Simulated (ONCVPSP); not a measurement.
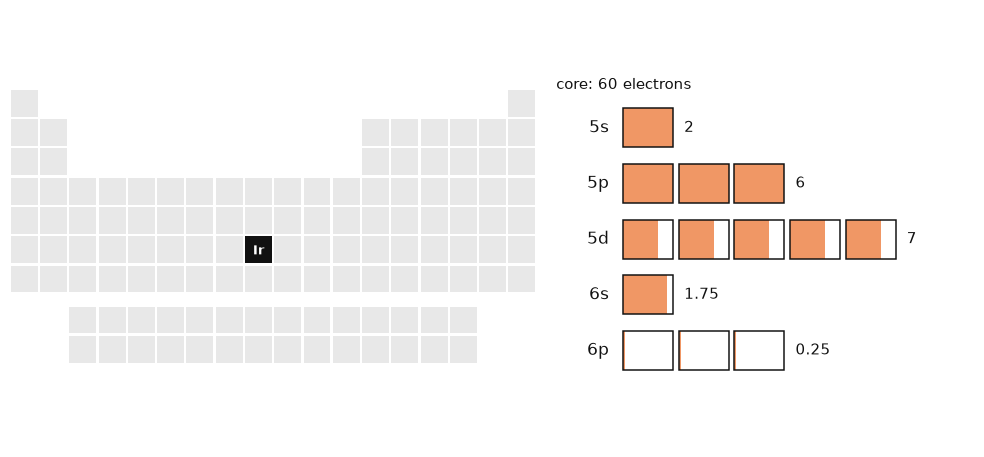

*Left, the place of iridium in the periodic table; right, the valence shells of the reference configuration: a box for each of the 2l + 1 orbitals, shaded by the share of the shell that is filled, with the electron count at the right.*

Pseudopotential generation for Ir

- system: iridium (Ir, Z = 77), core [Kr] 4d10 4f14, reference valence 5s2 5p6 5d7 6s1.75 6p0.25, valence charge 17.
- method: ONCV potential, PBEsol, fully relativistic, made with ONCVPSP 4.0.1

### Input file
```
# ATOM AND REFERENCE CONFIGURATION
# atsym  z   nc   nv     iexc    psfile
  Ir 77.00   10    5  -116133      upf
#
#   n    l    f
    1    0    2.00
    2    0    2.00
    2    1    6.00
    3    0    2.00
    3    1    6.00
    3    2   10.00
    4    0    2.00
    4    1    6.00
    4    2   10.00
    4    3   14.00
    5    0    2.00
    5    1    6.00
    5    2    7.00
    6    0    1.75
    6    1    0.25
#
# PSEUDOPOTENTIAL AND OPTIMIZATION
# lmax
    2
#
#   l,   rc,      ep,       ncon, nbas, qcut
    0    1.25    0.00    3    7   10.80
    1    2.05    0.00    4    9    6.60
    2    2.05    0.00    4    8    6.50
#
# LOCAL POTENTIAL
# lloc, lpopt,  rc(5),   dvloc0
    4    4    1.05   -1.00
#
# VANDERBILT-KLEINMAN-BYLANDER PROJECTORs
# l, nproj, debl
    0    2    2.70
    1    3    3.50
    2    2    0.40
#
# MODEL CORE CHARGE
# icmod, fcfact, rcfact
    3    3.75    1.40
#
# LOG DERIVATIVE ANALYSIS
# epsh1, epsh2, depsh
   -5.00    5.00    0.04
#
# OUTPUT GRID
# rlmax, drl
    6.00    0.01
#
# TEST CONFIGURATIONS
# ncnf
    4
# nvcnf
#   n    l    f
    5
    5    0    2.00
    5    1    6.00
    5    2    7.00
    6    0    2.00
    6    1    0.00
#
    5
    5    0    2.00
    5    1    6.00
    5    2    7.00
    6    0    1.00
    6    1    0.00
#
    5
    5    0    2.00
    5    1    6.00
    5    2    7.00
    6    0    0.00
    6    1    0.00
#
    5
    5    0    2.00
    5    1    6.00
    5    2    7.50
    6    0    1.50
    6    1    0.00
#
```

Hardware: 1 CPU thread, shared host.

Run as:
```bash
oncvpspr.x < Ir.dat > Ir.out
```

### Output (extracts)
```
ONCVPSP  (Optimized Norm-Conservinng Vanderbilt PSeudopotential)
relativistic version 4.0.1

#   n    l    f        energy (Ha)
    1    0    2.00    -2.7927457D+03
    2    0    2.00    -4.8819911D+02
    2    1    6.00    -4.0785735D+02    -4.6764485D+02
    3    0    2.00    -1.1418194D+02
    3    1    6.00    -9.1890974D+01    -1.0498063D+02
    3    2   10.00    -7.3706779D+01    -7.6535882D+01
    4    0    2.00    -2.4359504D+01
    4    1    6.00    -1.7380774D+01    -2.0480082D+01
    4    2   10.00    -1.0449526D+01    -1.1024748D+01
    4    3   14.00    -2.2484570D+00    -2.3631242D+00
    5    0    2.00    -3.6125449D+00
    5    1    6.00    -1.8919994D+00    -2.3932669D+00
    5    2    7.00    -2.6367994D-01    -3.0903187D-01
    6    0    1.75    -2.4756370D-01
    6    1    0.25    -4.7411963D-02    -7.0487834D-02

Reference configufation results
  iterations    29
  all-electron total energy (Ha)   -1.78529113D+04

Begin loop to  construct optimized pseudo wave functions
and semi-local pseudopoentials for all angular momenta

Calculating optimized projector #   1

 for l=   0

    Fraction of norm inside rc  0.819829
    Optimizing pswf for qcut=  10.80 a_B^-1,  ecut=  58.28 Ha
    Residual kinetic energy error=  4.62D-07 Ha
 ERROR pspot:  first pseudo wave function has node,          program will stop
 ERROR pspot: try changing psp parameters for this l
```

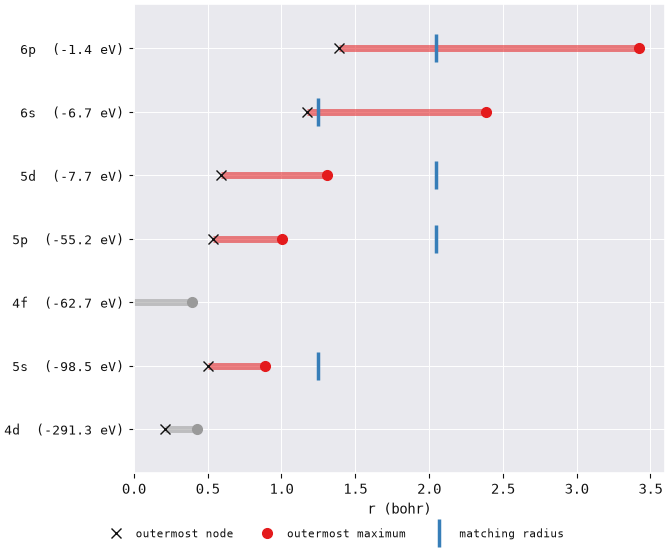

*Outer shells of the all-electron reference atom: each bar runs from the outermost node (or the nucleus) to the outermost maximum of u(r); the tick is the radius chosen for the pseudo-wave. Shells without a tick have no pseudo-wave of their own. Levels, nodes and maxima are from ld1.x, scalar-relativistic.*

- Radii against the shells: 5s: 1.25 bohr, outside the maximum; 5p: 2.05 bohr, outside the maximum; 5d: 2.05 bohr, outside the maximum; 6s: 1.25 bohr, between node and maximum; 6p: 2.05 bohr, between node and maximum.

### What the run reported

- outcome: ended with an error

### Diagnosis

The generator stopped with the message “ERROR pspot: first pseudo wave function has node, program will stop”. In words: the optimised pseudo-wave of the first projector has a node, so the radial equation cannot be inverted for a potential. It was at work on the s channel when it stopped.

Timing: the ONCVPSP run behind this lasted 0.28 s of wall time on one thread (processor not recorded).
